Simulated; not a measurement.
# BaTe (CsCl type): testing the settings of Wannier runs

Aim: run 3 Wannier inputs for BaTe (CsCl type) as typed, and read from each log whether it ends well.

Method: plane waves, PAW; the settings change from run to run, as each input shows.

3 further runs of the same task are left out: 3 that didn't finish.

### 1 The structure to begin with

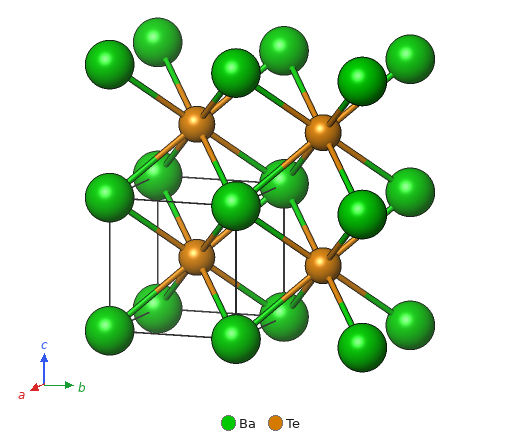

Start, viewed slightly off an axis; barium green, tellurium orange. 1×2×2 cells are drawn. Atoms on the faces are drawn again on the opposite ones.

As a file:

```
Ba Te
1.0
     4.24482    0.00000    0.00000
     0.00000    4.24482    0.00000
     0.00000    0.00000    4.24482
Ba Te
1 1
Direct
  0.00000 0.00000 0.00000
  0.50000 0.50000 0.50000
```

Cell and atoms come from an earlier r2SCAN relaxation. No run includes spin-orbit coupling, which matters for Ba, Te.

### 2 Try 1

The input, input.yaml:

```yaml
crystal:
  lattice:
    - [4.2448181598, 0.0, 0.0]
    - [0.0, 4.2448181598, 0.0]
    - [0.0, 0.0, 4.2448181598]
  atoms:
    - { symbol: Ba, position: [0.0, 0.0, 0.0] }
    - { symbol: Te, position: [0.5, 0.5, 0.5] }
kpoints:
  mp_grid: { grid: [6, 6, 6] }
  band_path:
    path:
      - [[0.0, 0.0, 0.0], [0.0, 0.5, 0.0], [0.5, 0.5, 0.0], [0.0, 0.0, 0.0], [0.5, 0.5, 0.5], [0.0, 0.5, 0.0]]
      - [[0.5, 0.5, 0.5], [0.5, 0.5, 0.0]]
    npoints: 10
hamiltonian:
  xc: pbe
scf:
  occupations: { method: fixed }
  n_extra_bands: 6
output:
  forces: false
  stress: false
  eigenvalues: true
  wannier:
    kmesh: [4, 4, 4]
    projections: []
    minimise: true
    write_hr: true
    conv_tol: 1.0e-08
    max_iter: 1000
```

On the command line:

```
> dft run input.yaml --threads 4 --pin off --max-ram 3686MiB --backend cpu --events-out ev --progress --plain --runs-dir out
```

The program printed:

```text
Error: invalid value for `output.wannier.projections`: must list at least one trial orbital
```

Wall time 0.05 s (4 threads of Arm Neoverse V2, shared host); peak memory 0.081 GiB.

**Diagnosis.** Refused before any calculation. No trial orbital is listed. Cure: list the trial orbitals.

### 3 Try 2

Changes to input.yaml since step 2:

```diff
@@ -26,3 +26,3 @@
     kmesh: [4, 4, 4]
-    projections: []
+    projections: [{ species: Te, l: p, shell: 5 }]
     minimise: true
@@ -31 +31,2 @@
     max_iter: 1000
+    disentanglement: { window: [0.51, 13.37], frozen_window: [-3.49, 17.37] }
```

On the command line:

```
> dft run input.yaml --threads 4 --pin off --max-ram 3686MiB --backend cpu --events-out ev --progress --plain --runs-dir out
```

The program printed:

```text
Error: invalid value for `output.wannier.disentanglement.frozen_window`: [-3.49, 17.37] eV must nest inside the outer window [0.51, 13.37] eV
```

Run time: 0.05 s. Hardware: 4 threads of Arm Neoverse V2, shared host; peak memory 0.081 GiB.

Diagnosis: The program refused the input. The frozen window reaches beyond the outer window. Cure: keep the frozen window inside the outer one.

### 4 Try 3

Changes to input.yaml since step 3:

```diff
@@ -19,3 +19,3 @@
   occupations: { method: fixed }
-  n_extra_bands: 6
+  n_extra_bands: 8
 output:
@@ -26,3 +26,7 @@
     kmesh: [4, 4, 4]
-    projections: [{ species: Te, l: p, shell: 5 }]
+    projections:
+      - { species: Te, l: s, shell: 5 }
+      - { species: Te, l: p, shell: 5 }
+      - { species: Ba, l: s, shell: 6 }
+      - { species: Ba, l: p, shell: 6 }
     minimise: true
@@ -31,2 +35,6 @@
     max_iter: 1000
-    disentanglement: { window: [0.51, 13.37], frozen_window: [-3.49, 17.37] }
+    disentanglement: { window: [-17.49, 25.37], frozen_window: [0.51, 10.87] }
+  write_density: true
+  write_potential: true
+  elf: true
+  volumetric_format: npy
```

On the command line:

```
> dft run input.yaml --threads 4 --pin off --max-ram 3686MiB --backend cpu --events-out ev --progress --plain --runs-dir out
```

The program printed:

```text
Warning: RAYON_NUM_THREADS=4 ignored (pool sized by the plan → 4); use --threads N
Ba: the file doesn't list 6p, so it is added from the neutral free atom; the dataset's partial waves leave at most 4.8e-6 of an orbital's norm unspanned inside its sphere
scf.n_extra_bands = 8 over 13 filled bands (N_el = 26.0): the run solves 21 bands
Engine: dft, aarch64-unknown-linux-gnu
Pseudopotentials: kind: paw
Pseudopotential: Ba, paw, valence charge 10, recommended cutoff 420 eV (normal), Ba.paw
Pseudopotential: Te, paw, valence charge 16, recommended cutoff 420 eV (normal), Te.paw
Functional definition: PBE
  parameter kappa = 0.804
  parameter beta = 0.06672455060314922
  exchange = pbe_x(kappa = kappa, mu = beta*pi^2/3)
  correlation = pbe_c(beta = beta)
Crystal: 2 atoms, lattice volume = 76.485 Å³
Basis set: ecut = 420 eV, 1503 PW (Γ)
Bands: 21, of which v1, the nominal top of the filled ones, is band 13 counted from 1 (12 counted from 0)
Symmetry: 48 space group operations
Space group: Pm-3m (ITA 221), of the structure as read, at distance tolerance 4.2e-5 Å
k-points: 20 of 216
Non-local potential: Ba, projectors of the file, l = 0: 3, l = 1: 2, l = 2: 2, l = 3: 2
Non-local potential: Te, projectors of the file, l = 0: 2, l = 1: 2, l = 2: 2, l = 3: 2
PAW form: soft (Blöchl's): semilocal exchange-correlation on the pseudo side does not see the compensation charge
PAW one-centre angular grid: Ba, 194 points (default); XC on 64 Gauss nodes
PAW one-centre angular grid: Te, 590 points (default); XC on 64 Gauss nodes
Initial density: superposition of atomic densities (neutral atoms: chi_scale 0, normalization atom), corrected by the library's trained network
Initial wavefunctions: pseudopotential atomic-orbital guess
Functional: x = pbe(κ = 0.804, μ = 0.2195149727645171), c = pbe(β = 0.06672455060314922)
SCF iter   1: F=—  HF=-12932.804856 eV  |F-HF|=—  |Δ(HF+E_count)|=         —  Δρ=1.19e-3  dr2=1.06e-3  ethr=1.77e-3  ⟨swp⟩=6.0  Hψ=1939  notcnv=0  defer=109
preconditioner: auto → Resta (q_TF=auto, 2.279 Å⁻¹)  ε∞=2.6  [insulator: Δε(μ)=0.873 eV  Ē_g=12.506 eV  n_scr=18 (ndim 8)  ℏωp=15.9 eV  f_vac=0.000  ε∞_Penn≈2.6]
SCF iter   2: F=—  HF=-12932.806321 eV  |F-HF|=—  |Δ(HF+E_count)|=   1.46e-3  Δρ=6.99e-4  dr2=2.68e-4  ethr=4.08e-6  ⟨swp⟩=2.5  Hψ=884  notcnv=0  defer=117
SCF iter   3: F=—  HF=-12932.806914 eV  |F-HF|=—  |Δ(HF+E_count)|=   5.94e-4  Δρ=3.68e-4  dr2=7.37e-5  ethr=1.03e-6  ⟨swp⟩=2.0  Hψ=495  notcnv=0  defer=116
SCF iter   4: F=—  HF=-12932.807138 eV  |F-HF|=—  |Δ(HF+E_count)|=   2.23e-4  Δρ=1.32e-4  dr2=9.69e-6  ethr=2.83e-7  ⟨swp⟩=2.0  Hψ=552  notcnv=0  defer=116
SCF iter   5: F=—  HF=-12932.807169 eV  |F-HF|=—  |Δ(HF+E_count)|=   3.13e-5  Δρ=2.43e-5  dr2=4.74e-7  ethr=3.73e-8  ⟨swp⟩=2.0  Hψ=511  notcnv=0  defer=116
SCF iter   6: F=-12932.807170 eV  HF=-12932.807170 eV  |F-HF|=7.04e-9  |Δ(HF+E_count)|=   9.44e-7  Δρ=3.11e-6  dr2=1.73e-8  ethr=3.85e-10  ⟨swp⟩=12.6  Hψ=3174  notcnv=0
SCF 1 converged in 6 iterations: F = -12932.807170 eV  dr2 = 1.73e-8
NSCF: frozen V_eff on 62 k-points
NSCF: frozen V_eff on 13 k-points
the Wannier pass solved 13 of the 64 points of its mesh, and has the states at the others by symmetry: states obtained by the crystal's operations at points that were solved too leave a residual of 2.62e-13 eV (read by the count's bands and the next), within 4.17e-6 eV
NSCF: frozen V_eff on 13 k-points
the Wannier pass solved 13 of the 64 points of its mesh, and has the states at the others by symmetry: states obtained by the crystal's operations at points that were solved too leave a residual of 7.95e-13 eV (read by the count's bands and the next), within 4.17e-6 eV
NSCF: frozen V_eff on 13 k-points
the Wannier pass solved 13 of the 64 points of its mesh, and has the states at the others by symmetry: states obtained by the crystal's operations at points that were solved too leave a residual of 3.98e-13 eV (read by the count's bands and the next), within 4.17e-6 eV
NSCF: frozen V_eff on 13 k-points
the Wannier pass solved 13 of the 64 points of its mesh, and has the states at the others by symmetry: states obtained by the crystal's operations at points that were solved too leave a residual of 5.79e-13 eV (read by the count's bands and the next), within 4.17e-6 eV
SCF converged after 6 iterations
Free energy (F): -12932.807170 eV
Harris-Foulkes:  -12932.807170 eV  (|F-HF|=7.04e-9)
Internal energy: -12932.807170 eV  (E = F + TS)
E sigma→0 (E₀):  -12932.807170 eV
Fermi energy:    8.510547 eV
--- Per-component energies (eV) ---
  E_band       = -298.266002
  E_kinetic    = 349.359731
  E_local      = -1660.484731  (includes V_loc(G=0)·N_el)
  E_nonlocal   = -253.031135
  E_hartree    = 961.874446
  E_xc         = -293.289195
  E_vxc        = -241.034980  (∫ρ·V_xc dr)
  E_paw        = -9888.734919  (= ΣΔE_a)
  E_vpaw       = -416.819366  (= ΣTr[D̂ρ^β])
  E_aug_tail   = -0.000185  (compensation charges beyond the density's cutoff)
  E_ewald      = -2148.501183
  E_smearing   = -0.000000  (= −TS)
  E_closure    = 0.000000  (closes the sum)
  Σ components = -12932.807170   (vs F -12932.807170, Δ=0.00e0)
--- Band table (eV; the first three rows and the last of 20) ---
  k-point 0: bands = ["-26.9999", "-26.9999", "-26.9999", "-26.9962", "-26.9962", "-19.4712", "-4.5068", "-4.5068", "-4.5068", "-1.8338", "8.1657", "8.1657", "8.1657", "9.3673", "9.3673", "11.0254", "13.1747", "13.1747", "13.1747", "15.4227", "15.4227"]
  k-point 1: bands = ["-27.0000", "-27.0000", "-26.9998", "-26.9962", "-26.9957", "-19.4644", "-4.6713", "-4.4936", "-4.4936", "-1.6366", "7.0049", "8.0468", "8.0468", "9.5201", "10.1998", "12.0344", "13.2288", "13.2288", "13.2603", "14.6511", "15.6566"]
  k-point 2: bands = ["-27.0002", "-27.0002", "-26.9998", "-26.9962", "-26.9948", "-19.4506", "-4.9573", "-4.4669", "-4.4669", "-1.2558", "5.6906", "7.8124", "7.8124", "9.9079", "11.7965", "13.4442", "13.4484", "13.4575", "13.5972", "13.5972", "15.4833"]
  k-point 19: bands = ["-27.0007", "-27.0007", "-27.0007", "-26.9934", "-26.9934", "-19.3930", "-4.7842", "-4.7842", "-4.7842", "-0.8907", "5.6437", "5.6437", "5.6437", "13.3012", "13.3012", "13.3012", "14.9369", "14.9369", "14.9369", "15.0108", "15.0108"]
Error: a combination of the trial orbitals is all but absent from the optimal subspace at ik = 0: its weight there is 1.8e-15 of the largest combination's or less, which the computation cannot tell from zero, so that the projections give no starting gauge (the trial orbitals are those of output.wannier.projections, and ik = 0 is k-point 1 of the .win and .amn files); move output.wannier.disentanglement.frozen_window, whose bands are always kept in the subspace
```

Run time: 16 s. Hardware: 4 threads of Arm Neoverse V2, shared host; peak memory 0.42 GiB.

What is wrong: It ended in an error. Some combination of the trial orbitals has almost no weight, at one k point, in the states chosen from the window. Fix: choose trial orbitals that match the bands, or move the windows as the message advises.

### 5 Summary

| try | settings | ended | fault | time |
| --- | --- | --- | --- | --- |
| 1 | PBE, 0 functions, 4×4×4 | refused | no trial orbital is listed | 0.05 s |
| 2 | PBE, 3 functions, 4×4×4, window 0.51 to 13.37 eV, frozen -3.49 to 17.37 eV | refused | the frozen window reaches beyond the outer window | 0.05 s |
| 3 | PBE, 8 functions, 4×4×4, window -17.49 to 25.37 eV, frozen 0.51 to 10.87 eV | stopped by an error | some combination of the trial orbitals has almost no weight, at one k point, in the states chosen from the window | 16 s |

**Reading.** 2 refused, 1 stopped by an error. No run passed without a fault or warning, so no result is quoted.
